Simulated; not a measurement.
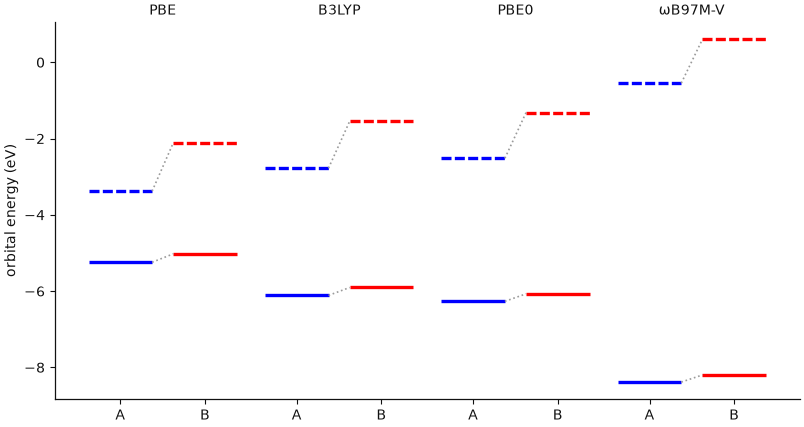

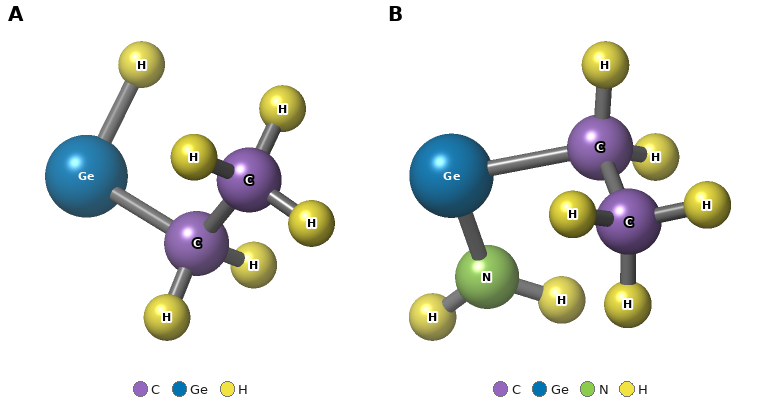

One change: A, C₂H₆Ge (SMILES C[CH2][GeH]), becomes B, C₂H₇GeN (SMILES C[CH2][Ge][NH2]). H on Ge is replaced by NH₂. HOMO (solid) and LUMO (dashed) computed in def2-TZVPP at PBE0-D4/def2-TZVP geometries, both minima by their frequencies, gas phase. Empty levels above zero depend strongly on the basis.

What does the change do to HOMO and LUMO?

PBE: the HOMO rises by 0.22 eV, the LUMO rises by 1.27 eV, and the separation goes from 1.86 to 2.91 eV. B3LYP: the HOMO rises by 0.21 eV, the LUMO rises by 1.23 eV, and the separation goes from 3.34 to 4.36 eV. PBE0: the HOMO rises by 0.20 eV, the LUMO rises by 1.20 eV, and the separation goes from 3.75 to 4.75 eV. ωB97M-V: the HOMO rises by 0.19 eV, the LUMO rises by 1.15 eV, and the separation goes from 7.84 to 8.80 eV.

Do the functionals agree on the effect?

They agree on the direction for both levels; the HOMO shift lies between 0.19 and 0.22 eV and the LUMO shift between 1.15 and 1.27 eV, while the separations themselves differ by up to 6.0 eV between functionals.

Known limits of this run: one conformer of each flexible molecule.
